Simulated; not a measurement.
# Geometry relaxation, with input and output: Cu18N (part 2 of 2)

Cu18N (slab, 19 atoms in the cell); DFT PBE-D3(BJ), scalar-relativistic, plane waves, PAW, PAW set soft_1, no spin polarisation; cutoff 420 eV, 2×3×1 k-mesh, Fermi–Dirac smearing of 0.05 eV. The input holds or restrains some coordinates. It belongs to a series of runs on one base structure; here: start relaxed.

Geometry of the input (Å; fractional positions):
```
10.8300  0.0000  0.0000
0.0000  5.1053  0.0000
0.0000  0.0000  15.5527
Cu 0.0000  0.0000  0.0643
Cu 0.3333  0.0000  0.0643
Cu 0.6667  0.0000  0.0643
Cu 0.0000  0.5000  0.0643
Cu 0.3333  0.5000  0.0643
Cu 0.6667  0.5000  0.0643
Cu 0.1667  0.2500  0.1464
Cu 0.5000  0.2500  0.1464
Cu 0.8333  0.2500  0.1464
Cu 0.1667  0.7500  0.1464
Cu 0.5000  0.7500  0.1464
Cu 0.8333  0.7500  0.1464
Cu 0.0000  0.0000  0.2284
Cu 0.3333  0.0000  0.2284
Cu 0.6667  0.0000  0.2284
Cu 0.0000  0.5000  0.2284
Cu 0.3333  0.5000  0.2284
Cu 0.6667  0.5000  0.2284
N  0.7742  0.4817  0.3397
```

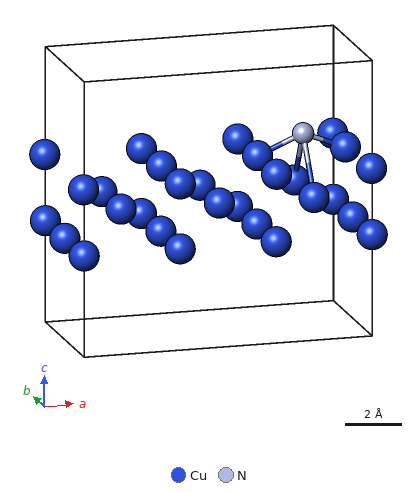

*The geometry at step 7 of the log (ball-and-stick view of the cell of the calculation, with the vacuum cut short, seen slightly off an axis).*

**Trajectory as extended XYZ (Å, eV, eV/Å), 13 frames, from step=1 to step=13**
```
19
Lattice="10.8300 0.0000 0.0000 0.0000 5.1053 0.0000 0.0000 0.0000 15.5527" Properties=species:S:1:pos:R:3:forces:R:3 step=1 energy=-119627.06280
Cu    0.0000    0.0000    1.0000   -0.0601   0.0027   0.4628
Cu    3.6100    0.0000    1.0000    0.0069  -0.0033   0.3745
Cu    7.2200    0.0000    1.0000   -0.0176   0.0063   0.4645
Cu    0.0000    2.5527    1.0000   -0.0221  -0.0023   0.3866
Cu    3.6100    2.5527    1.0000    0.0109   0.0031   0.3622
Cu    7.2200    2.5527    1.0000   -0.0394  -0.0054   0.4263
Cu    1.8050    1.2763    2.2763   -0.0411   0.0165  -0.0183
Cu    5.4150    1.2763    2.2763    0.0398   0.0126  -0.1178
Cu    9.0250    1.2763    2.2763    0.0346  -0.0478  -0.0939
Cu    1.8050    3.8290    2.2763   -0.0491  -0.0173  -0.0119
Cu    5.4150    3.8290    2.2763    0.0555  -0.0160  -0.1018
Cu    9.0250    3.8290    2.2763    0.0217   0.0512  -0.1151
Cu    0.0000    0.0000    3.5527   -0.0628   0.0077  -0.2288
Cu    3.6100    0.0000    3.5527    0.0317  -0.0021  -0.3861
Cu    7.2200    0.0000    3.5527    0.1285   0.0381   0.1649
Cu    0.0000    2.5527    3.5527   -0.5074  -0.0162   0.1762
Cu    3.6100    2.5527    3.5527    0.0459   0.0033  -0.3845
Cu    7.2200    2.5527    3.5527    1.2853  -0.0854   2.0837
N     8.3850    2.4592    5.2827   -0.8614   0.0543  -3.4431
19
Lattice="10.8300 0.0000 0.0000 0.0000 5.1053 0.0000 0.0000 0.0000 15.5527" Properties=species:S:1:pos:R:3:forces:R:3 step=2 energy=-119627.74497
Cu    0.0000    0.0000    1.0000   -0.0832   0.0044   0.4318
Cu    3.6100    0.0000    1.0000   -0.0057  -0.0041   0.3422
Cu    7.2200    0.0000    1.0000   -0.0045   0.0088   0.4324
Cu    0.0000    2.5527    1.0000   -0.0337  -0.0032   0.3772
Cu    3.6100    2.5527    1.0000    0.0026   0.0040   0.3305
Cu    7.2200    2.5527    1.0000   -0.0295  -0.0075   0.3887
Cu    1.7986    1.2781    2.2745   -0.0519   0.0230  -0.0067
Cu    5.4221    1.2769    2.2690    0.0532   0.0191  -0.0993
Cu    9.0235    1.2749    2.2680    0.0244  -0.0370  -0.0959
Cu    1.7982    3.8271    2.2749   -0.0604  -0.0240   0.0007
Cu    5.4227    3.8287    2.2698    0.0665  -0.0213  -0.0822
Cu    9.0230    3.8309    2.2673    0.0120   0.0408  -0.1209
Cu   -0.0073    0.0001    3.5403   -0.0441   0.0058  -0.2005
Cu    3.6126    0.0000    3.5280    0.0256  -0.0024  -0.3298
Cu    7.2285    0.0020    3.5606    0.1069   0.0363   0.1094
Cu   -0.0294    2.5521    3.5596   -0.5618  -0.0175   0.2082
Cu    3.6137    2.5528    3.5285    0.0485   0.0037  -0.3260
Cu    7.2309    2.5535    3.5614    1.1424  -0.0682   1.6716
N     8.4160    2.4553    5.0908   -0.6077   0.0393  -3.0334
19
Lattice="10.8300 0.0000 0.0000 0.0000 5.1053 0.0000 0.0000 0.0000 15.5527" Properties=species:S:1:pos:R:3:forces:R:3 step=3 energy=-119628.28685
Cu    0.0000    0.0000    1.0000   -0.1081   0.0061   0.3917
Cu    3.6100    0.0000    1.0000   -0.0141  -0.0052   0.3173
Cu    7.2200    0.0000    1.0000    0.0071   0.0113   0.3887
Cu    0.0000    2.5527    1.0000   -0.0453  -0.0043   0.3761
Cu    3.6100    2.5527    1.0000    0.0034   0.0050   0.3021
Cu    7.2200    2.5527    1.0000   -0.0167  -0.0097   0.3956
Cu    1.7918    1.2809    2.2751   -0.0686   0.0314   0.0094
Cu    5.4317    1.2796    2.2650    0.0838   0.0284  -0.0618
Cu    9.0235    1.2726    2.2599   -0.0024  -0.0348  -0.1379
Cu    1.7908    3.8241    2.2760   -0.0748  -0.0328   0.0152
Cu    5.4333    3.8259    2.2673    0.0922  -0.0285  -0.0457
Cu    9.0222    3.8334    2.2575   -0.0146   0.0365  -0.1530
Cu   -0.0118    0.0002    3.5269   -0.0188  -0.0007  -0.1783
Cu    3.6150   -0.0002    3.5040    0.0274  -0.0023  -0.2703
Cu    7.2383    0.0042    3.5685    0.0569   0.0179   0.0304
Cu   -0.0755    2.5509    3.5764   -0.5370  -0.0138   0.1643
Cu    3.6180    2.5530    3.5055    0.0531   0.0032  -0.2598
Cu    7.2746    2.5526    3.6149   -0.4841   0.0822  -0.4246
N     8.4136    2.4550    4.8961    1.0605  -0.0897  -0.8617
19
Lattice="10.8300 0.0000 0.0000 0.0000 5.1053 0.0000 0.0000 0.0000 15.5527" Properties=species:S:1:pos:R:3:forces:R:3 step=4 energy=-119628.66337
Cu    0.0000    0.0000    1.0000   -0.1117   0.0086   0.3216
Cu    3.6100    0.0000    1.0000   -0.0389  -0.0055   0.2660
Cu    7.2200    0.0000    1.0000    0.0138   0.0144   0.3118
Cu    0.0000    2.5527    1.0000   -0.0477  -0.0057   0.3594
Cu    3.6100    2.5527    1.0000   -0.0198   0.0059   0.2532
Cu    7.2200    2.5527    1.0000   -0.0103  -0.0119   0.2860
Cu    1.7826    1.2842    2.2758   -0.0705   0.0354   0.0220
Cu    5.4378    1.2807    2.2547    0.0592   0.0178  -0.0365
Cu    9.0182    1.2707    2.2431   -0.0188  -0.0273  -0.0945
Cu    1.7812    3.8206    2.2772   -0.0787  -0.0375   0.0308
Cu    5.4399    3.8257    2.2582    0.0647  -0.0149  -0.0202
Cu    9.0163    3.8363    2.2397   -0.0202   0.0339  -0.1263
Cu   -0.0195   -0.0002    3.5105   -0.0209  -0.0037  -0.1236
Cu    3.6175   -0.0002    3.4780    0.0138  -0.0015  -0.1985
Cu    7.2417    0.0074    3.5663    0.0459   0.0213  -0.0334
Cu   -0.1285    2.5498    3.5883   -0.7224  -0.0241   0.3304
Cu    3.6234    2.5533    3.4808    0.0467   0.0031  -0.1917
Cu    7.2536    2.5582    3.5911   -0.3428   0.0622  -0.1959
N     8.5466    2.4441    4.7545    1.2584  -0.0706  -1.1628
19
Lattice="10.8300 0.0000 0.0000 0.0000 5.1053 0.0000 0.0000 0.0000 15.5527" Properties=species:S:1:pos:R:3:forces:R:3 step=5 energy=-119629.09830
Cu    0.0000    0.0000    1.0000   -0.1135   0.0110   0.2567
Cu    3.6100    0.0000    1.0000   -0.0578  -0.0058   0.2308
Cu    7.2200    0.0000    1.0000    0.0225   0.0167   0.2432
Cu    0.0000    2.5527    1.0000   -0.0539  -0.0074   0.3481
Cu    3.6100    2.5527    1.0000   -0.0355   0.0068   0.2207
Cu    7.2200    2.5527    1.0000   -0.0058  -0.0131   0.2041
Cu    1.7739    1.2875    2.2789   -0.0711   0.0376   0.0380
Cu    5.4422    1.2818    2.2487    0.0452   0.0151  -0.0004
Cu    9.0130    1.2687    2.2307   -0.0392  -0.0236  -0.0668
Cu    1.7719    3.8169    2.2810   -0.0794  -0.0408   0.0493
Cu    5.4446    3.8256    2.2534    0.0492  -0.0107   0.0164
Cu    9.0111    3.8390    2.2254   -0.0299   0.0338  -0.1139
Cu   -0.0264   -0.0008    3.5001   -0.0048  -0.0108  -0.0839
Cu    3.6184   -0.0003    3.4602    0.0004  -0.0002  -0.1442
Cu    7.2444    0.0102    3.5610    0.0071   0.0134  -0.0950
Cu   -0.1872    2.5483    3.6093   -0.8903  -0.0354   0.4692
Cu    3.6274    2.5536    3.4640    0.0350   0.0021  -0.1405
Cu    7.2449    2.5624    3.5853   -0.2454   0.0482  -0.1207
N     8.6798    2.4360    4.6108    1.4674  -0.0368  -1.3130
19
Lattice="10.8300 0.0000 0.0000 0.0000 5.1053 0.0000 0.0000 0.0000 15.5527" Properties=species:S:1:pos:R:3:forces:R:3 step=6 energy=-119629.53922
Cu    0.0000    0.0000    1.0000   -0.1058   0.0140   0.1922
Cu    3.6100    0.0000    1.0000   -0.0695  -0.0065   0.2025
Cu    7.2200    0.0000    1.0000    0.0374   0.0179   0.1867
Cu    0.0000    2.5527    1.0000   -0.0602  -0.0100   0.3465
Cu    3.6100    2.5527    1.0000   -0.0492   0.0076   0.1931
Cu    7.2200    2.5527    1.0000   -0.0007  -0.0134   0.1314
Cu    1.7649    1.2916    2.2837   -0.0688   0.0331   0.0447
Cu    5.4461    1.2829    2.2465    0.0279   0.0041   0.0230
Cu    9.0077    1.2663    2.2227   -0.0687  -0.0374  -0.0840
Cu    1.7622    3.8124    2.2868   -0.0732  -0.0379   0.0570
Cu    5.4488    3.8250    2.2527    0.0278   0.0029   0.0356
Cu    9.0063    3.8420    2.2138   -0.0440   0.0432  -0.1253
Cu   -0.0299   -0.0019    3.4922    0.0152  -0.0239  -0.0444
Cu    3.6184   -0.0003    3.4447   -0.0223   0.0015  -0.0903
Cu    7.2456    0.0120    3.5539   -0.0588   0.0020  -0.1466
Cu   -0.2667    2.5456    3.6499   -0.4082  -0.0034   0.2936
Cu    3.6309    2.5537    3.4493    0.0150  -0.0001  -0.0845
Cu    7.2304    2.5664    3.5798    0.1653   0.0024   0.0755
N     8.8159    2.4329    4.4720    0.7405   0.0041  -1.2070
19
Lattice="10.8300 0.0000 0.0000 0.0000 5.1053 0.0000 0.0000 0.0000 15.5527" Properties=species:S:1:pos:R:3:forces:R:3 step=7 energy=-119629.68689
Cu    0.0000    0.0000    1.0000   -0.0621   0.0190   0.0910
Cu    3.6100    0.0000    1.0000   -0.0747  -0.0071   0.1788
Cu    7.2200    0.0000    1.0000    0.0166   0.0185   0.0699
Cu    0.0000    2.5527    1.0000   -0.0273  -0.0143   0.2628
Cu    3.6100    2.5527    1.0000   -0.0579   0.0087   0.1715
Cu    7.2200    2.5527    1.0000   -0.0359  -0.0119   0.0294
Cu    1.7566    1.2954    2.2885   -0.0262   0.0190   0.0184
Cu    5.4489    1.2849    2.2475   -0.0057   0.0060   0.0160
Cu    9.0056    1.2614    2.1988   -0.0311  -0.0464  -0.0672
Cu    1.7536    3.8075    2.2933   -0.0259  -0.0244   0.0295
Cu    5.4516    3.8240    2.2556   -0.0080  -0.0019   0.0229
Cu    9.0063    3.8475    2.1849   -0.0137   0.0444  -0.0955
Cu   -0.0268   -0.0045    3.4811    0.0102  -0.0178   0.0062
Cu    3.6131   -0.0001    3.4314   -0.0244   0.0019  -0.0421
Cu    7.2376    0.0120    3.5217   -0.0859  -0.0095  -0.1012
Cu   -0.2818    2.5478    3.6445    1.2464   0.1045  -0.3923
Cu    3.6319    2.5537    3.4376   -0.0127  -0.0015  -0.0302
Cu    7.2520    2.5690    3.5554    0.0625  -0.0020   0.0548
N     8.9219    2.4255    4.3087   -0.8433  -0.0850  -0.2235
19
Lattice="10.8300 0.0000 0.0000 0.0000 5.1053 0.0000 0.0000 0.0000 15.5527" Properties=species:S:1:pos:R:3:forces:R:3 step=8 energy=-119629.86967
Cu    0.0000    0.0000    1.0000   -0.0547   0.0273   0.0473
Cu    3.6100    0.0000    1.0000   -0.0547  -0.0145   0.1068
Cu    7.2200    0.0000    1.0000    0.0453   0.0272   0.0315
Cu    0.0000    2.5527    1.0000    0.0198  -0.0229   0.1724
Cu    3.6100    2.5527    1.0000   -0.0376   0.0208   0.1049
Cu    7.2200    2.5527    1.0000   -0.0418  -0.0217   0.0198
Cu    1.7804    1.2961    2.2647   -0.0603   0.0238   0.0015
Cu    5.4341    1.2874    2.2361    0.0384   0.0188   0.0036
Cu    9.0154    1.2552    2.2256   -0.0149   0.0637   0.1566
Cu    1.7759    3.8106    2.2777   -0.0649  -0.0260   0.0197
Cu    5.4367    3.8230    2.2497    0.0426  -0.0157   0.0155
Cu    9.0146    3.8508    2.1951   -0.0062  -0.0189   0.0165
Cu    0.0133    0.0057    3.4711    0.0184  -0.0122   0.0451
Cu    3.6125    0.0020    3.4309   -0.0084   0.0024  -0.0043
Cu    7.2048    0.0127    3.4919   -0.0697  -0.0115  -0.0238
Cu   -0.1613    2.5730    3.5875    0.7702   0.0696  -0.2171
Cu    3.6297    2.5549    3.4409   -0.0182  -0.0024  -0.0019
Cu    7.2542    2.5768    3.5347   -0.0698   0.0083   0.0412
N     8.9754    2.3251    4.1442   -0.4328  -0.1165  -0.5331
19
Lattice="10.8300 0.0000 0.0000 0.0000 5.1053 0.0000 0.0000 0.0000 15.5527" Properties=species:S:1:pos:R:3:forces:R:3 step=9 energy=-119630.03902
Cu    0.0000    0.0000    1.0000   -0.0613   0.0021   0.0376
Cu    3.6100    0.0000    1.0000   -0.0484  -0.0131   0.0411
Cu    7.2200    0.0000    1.0000    0.0709   0.0015   0.0144
Cu    0.0000    2.5527    1.0000    0.0746  -0.0098   0.0637
Cu    3.6100    2.5527    1.0000   -0.0340   0.0313   0.0428
Cu    7.2200    2.5527    1.0000   -0.0793  -0.0091  -0.0440
Cu    1.7892    1.2974    2.2472   -0.0278   0.0176  -0.0184
Cu    5.4256    1.2909    2.2239    0.0215   0.0217  -0.0099
Cu    9.0204    1.2416    2.2256    0.0030  -0.0120   0.1699
Cu    1.7880    3.8166    2.2613   -0.0300  -0.0193  -0.0129
Cu    5.4258    3.8272    2.2385    0.0233  -0.0205  -0.0101
Cu    9.0196    3.8471    2.2168    0.0013  -0.0394   0.1495
Cu    0.0458    0.0101    3.4738    0.0156   0.0143   0.0216
Cu    3.6105    0.0062    3.4265    0.0000   0.0074   0.0219
Cu    7.1716    0.0177    3.4796   -0.0469   0.0062  -0.0114
Cu   -0.0652    2.5865    3.5426    0.5357  -0.0064  -0.0833
Cu    3.6254    2.5583    3.4364   -0.0189  -0.0051   0.0313
Cu    7.2211    2.5910    3.5042   -0.0425  -0.0551   0.1175
N     9.0077    2.3281    3.9468   -0.3560   0.0881  -0.5240
19
Lattice="10.8300 0.0000 0.0000 0.0000 5.1053 0.0000 0.0000 0.0000 15.5527" Properties=species:S:1:pos:R:3:forces:R:3 step=10 energy=-119630.16351
Cu    0.0000    0.0000    1.0000   -0.1015  -0.0326   0.0916
Cu    3.6100    0.0000    1.0000   -0.0380  -0.0141   0.0178
Cu    7.2200    0.0000    1.0000    0.1127  -0.0329   0.0565
Cu    0.0000    2.5527    1.0000    0.0938   0.0019   0.0217
Cu    3.6100    2.5527    1.0000   -0.0283   0.0380   0.0221
Cu    7.2200    2.5527    1.0000   -0.0950   0.0022  -0.0365
Cu    1.7962    1.2981    2.2317    0.0310  -0.0189  -0.0428
Cu    5.4191    1.2943    2.2145   -0.0176   0.0054  -0.0240
Cu    9.0224    1.2214    2.2500    0.0195  -0.3777  -0.2615
Cu    1.7976    3.8196    2.2468    0.0413   0.0280  -0.0635
Cu    5.4172    3.8268    2.2294   -0.0248   0.0015  -0.0443
Cu    9.0221    3.8387    2.2692    0.0216   0.0429   0.1232
Cu    0.0745    0.0145    3.4818    0.0416   0.0167  -0.0234
Cu    3.6100    0.0094    3.4296    0.0045   0.0017  -0.0009
Cu    7.1380    0.0200    3.4769   -0.0460   0.0074  -0.0112
Cu    0.0303    2.5905    3.5209    0.0808  -0.0916   0.0749
Cu    3.6196    2.5590    3.4419   -0.0132   0.0003   0.0138
Cu    7.1756    2.5950    3.4990   -0.0098  -0.1034   0.1555
N     9.0209    2.3736    3.7607   -0.0726   0.5246  -0.0673
19
Lattice="10.8300 0.0000 0.0000 0.0000 5.1053 0.0000 0.0000 0.0000 15.5527" Properties=species:S:1:pos:R:3:forces:R:3 step=11 energy=-119630.23102
Cu    0.0000    0.0000    1.0000   -0.0522  -0.0161   0.0110
Cu    3.6100    0.0000    1.0000    0.0045  -0.0034  -0.0535
Cu    7.2200    0.0000    1.0000    0.0499  -0.0163   0.0242
Cu    0.0000    2.5527    1.0000    0.0693   0.0015   0.0743
Cu    3.6100    2.5527    1.0000    0.0062   0.0030  -0.0425
Cu    7.2200    2.5527    1.0000   -0.0725   0.0020   0.0972
Cu    1.8098    1.2912    2.2077   -0.0110   0.0096  -0.0077
Cu    5.4105    1.2912    2.2107    0.0143   0.0142  -0.0093
Cu    9.0254    1.1988    2.2509   -0.0115   0.2492   0.0784
Cu    1.8104    3.8136    2.2099   -0.0136  -0.0016  -0.0113
Cu    5.4095    3.8144    2.2131    0.0191  -0.0059  -0.0129
Cu    9.0255    3.8945    2.2683   -0.0125  -0.1975   0.0211
Cu    0.1184    0.0024    3.4678    0.0374  -0.0017   0.0344
Cu    3.6087    0.0018    3.4262    0.0003  -0.0078   0.0103
Cu    7.1030    0.0038    3.4711   -0.0363  -0.0029   0.0205
Cu    0.0673    2.5556    3.5418   -0.0652  -0.0145  -0.0611
Cu    3.6088    2.5522    3.4452    0.0022   0.0054   0.0082
Cu    7.1497    2.5574    3.5521    0.0783  -0.0171  -0.0943
N     9.0240    2.5390    3.6692   -0.0063  -0.0025  -0.0871
19
Lattice="10.8300 0.0000 0.0000 0.0000 5.1053 0.0000 0.0000 0.0000 15.5527" Properties=species:S:1:pos:R:3:forces:R:3 step=12 energy=-119630.23709
Cu    0.0000    0.0000    1.0000   -0.0772  -0.0006   0.0363
Cu    3.6100    0.0000    1.0000   -0.0002   0.0007  -0.0683
Cu    7.2200    0.0000    1.0000    0.0786  -0.0007   0.0358
Cu    0.0000    2.5527    1.0000    0.0724  -0.0008   0.0299
Cu    3.6100    2.5527    1.0000   -0.0001  -0.0003  -0.0649
Cu    7.2200    2.5527    1.0000   -0.0713  -0.0007   0.0278
Cu    1.8108    1.2920    2.2036    0.0002  -0.0003   0.0022
Cu    5.4095    1.2919    2.2032   -0.0017   0.0012   0.0035
Cu    9.0250    1.2147    2.2598    0.0008   0.0209   0.0078
Cu    1.8107    3.8135    2.2030   -0.0013   0.0008   0.0046
Cu    5.4094    3.8135    2.2025    0.0008  -0.0003   0.0061
Cu    9.0250    3.8890    2.2598    0.0007  -0.0127   0.0060
Cu    0.1295    0.0008    3.4732    0.0098  -0.0031  -0.0015
Cu    3.6102   -0.0006    3.4267    0.0003   0.0031  -0.0034
Cu    7.0902    0.0007    3.4733   -0.0090  -0.0029  -0.0012
Cu    0.0634    2.5532    3.5252   -0.0014  -0.0001  -0.0053
Cu    3.6101    2.5529    3.4445    0.0004  -0.0023  -0.0008
Cu    7.1576    2.5532    3.5245    0.0059  -0.0003  -0.0034
N     9.0260    2.5522    3.6712   -0.0078  -0.0016  -0.0126
19
Lattice="10.8300 0.0000 0.0000 0.0000 5.1053 0.0000 0.0000 0.0000 15.5527" Properties=species:S:1:pos:R:3:forces:R:3 step=13 energy=-119630.23709
Cu    0.0000    0.0000    1.0000   -0.0772  -0.0006   0.0362
Cu    3.6100    0.0000    1.0000   -0.0002   0.0007  -0.0684
Cu    7.2200    0.0000    1.0000    0.0786  -0.0008   0.0357
Cu    0.0000    2.5527    1.0000    0.0724  -0.0008   0.0300
Cu    3.6100    2.5527    1.0000   -0.0001  -0.0003  -0.0650
Cu    7.2200    2.5527    1.0000   -0.0713  -0.0007   0.0279
Cu    1.8108    1.2920    2.2036    0.0002  -0.0004   0.0023
Cu    5.4095    1.2919    2.2032   -0.0017   0.0012   0.0036
Cu    9.0250    1.2147    2.2598    0.0009   0.0206   0.0076
Cu    1.8107    3.8135    2.2030   -0.0013   0.0008   0.0047
Cu    5.4094    3.8135    2.2025    0.0007  -0.0002   0.0062
Cu    9.0250    3.8890    2.2598    0.0008  -0.0124   0.0060
Cu    0.1295    0.0008    3.4732    0.0097  -0.0031  -0.0014
Cu    3.6102   -0.0006    3.4267    0.0003   0.0031  -0.0033
Cu    7.0902    0.0007    3.4733   -0.0089  -0.0029  -0.0012
Cu    0.0634    2.5532    3.5252   -0.0011   0.0000  -0.0050
Cu    3.6101    2.5529    3.4445    0.0004  -0.0023  -0.0008
Cu    7.1576    2.5532    3.5245    0.0056  -0.0003  -0.0028
N     9.0260    2.5522    3.6712   -0.0077  -0.0016  -0.0125
```

**Summary**

| quantity | value |
| --- | --- |
| outcome | converged under the restraints of the input |
| electrons treated | 347 |
| free energy | −119630.2371 eV |
| Fermi energy | 0.864 eV |
| final volume | 859.91 Å³ |
| largest force (length of the vector) at the end, held atoms and coordinates included | 0.086 eV/Å |
| hardware | 4 threads of Arm Neoverse V1, 24 GiB of memory available, shared host |
| wall time | 5.4 min (CPU time 16 min) |
| peak memory | 2.6 GiB |

**Notes**

The cell holds an odd number of electrons but the run has no spin polarisation.
